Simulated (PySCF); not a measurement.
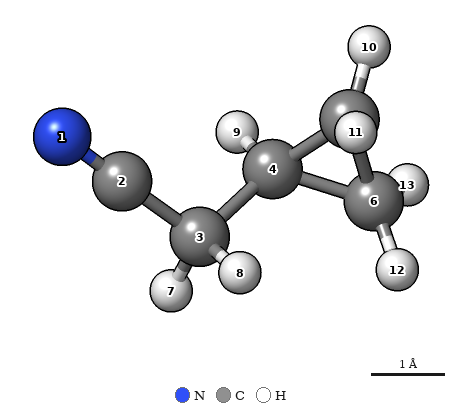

Starting structure of C$_{5}$H$_{7}$N. Style: ball-and-stick. Shown at a tilt.

The start comes from GFN2-xTB. Its atoms were then displaced at random by about 0.01 Å.

Theory: PBE0-D3(BJ)/def2-SVP geometry optimisation, gas phase (PySCF 2.14.0, density-fitted response routines).

```xyz
13

N    -2.5030    1.7816   -0.9713
C    -1.9739    0.9170   -0.5157
C    -1.2694   -0.1920    0.0502
C     0.2107   -0.2221   -0.4591
C     1.2254    0.5948    0.2107
C     1.2330   -0.8853    0.3664
H    -1.7648   -1.1157   -0.2050
H    -1.2427   -0.0773    1.1420
H     0.2420   -0.3223   -1.5126
H     1.9861    1.0629   -0.3773
H     0.9283    1.1945    1.0820
H     0.9591   -1.3094    1.3289
H     1.9752   -1.4434   -0.1496
```

### What does the optimiser find from here?

N1 moves most after the best rigid fit: 0.093 Å. Largest moves by element: N 0.093 Å, H 0.050 Å, C 0.033 Å. Some distances before and after: C3–C4 1.566 → 1.513 Å, N1–C2 1.111 → 1.157 Å, C4–H9 1.059 → 1.095 Å, C4–C5 1.465 → 1.498 Å. Bond angles that change, for instance: C3–C4–H9 110.7° → 113.9°, H7–C3–H8 109.6° → 106.5°, C6–C4–H9 119.7° → 116.7°. The energy falls by 29.2 kJ/mol in 5 geometry steps.

Step by step:

```
step  E − E(0), kJ/mol
   0              0.00
   1            -28.66
   2            -29.12
   3            -29.18
   4            -29.20
   5            -29.21
```

The structure at the end:

```xyz
13

N    -2.5862    1.8217   -0.9621
C    -1.9989    0.9330   -0.5107
C    -1.2382   -0.1844    0.0419
C     0.1898   -0.2241   -0.4559
C     1.2421    0.5995    0.2209
C     1.2407   -0.8928    0.3780
H    -1.7666   -1.1187   -0.2119
H    -1.2574   -0.1027    1.1414
H     0.2785   -0.3346   -1.5412
H     2.0136    1.0611   -0.3998
H     0.9382    1.2065    1.0788
H     0.9394   -1.3068    1.3448
H     2.0108   -1.4744   -0.1345
```

After the run, drawn alike:

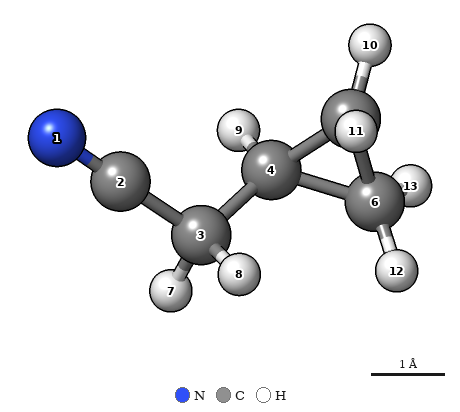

Time and hardware: the PBE0-D3(BJ)/def2-SVP geometry optimisation behind this (13 atoms in its input) took 39 s of wall time on one thread of Intel Xeon Platinum 8259CL, with a peak memory of 0.52 GiB. The host was shared, so the time is rough.
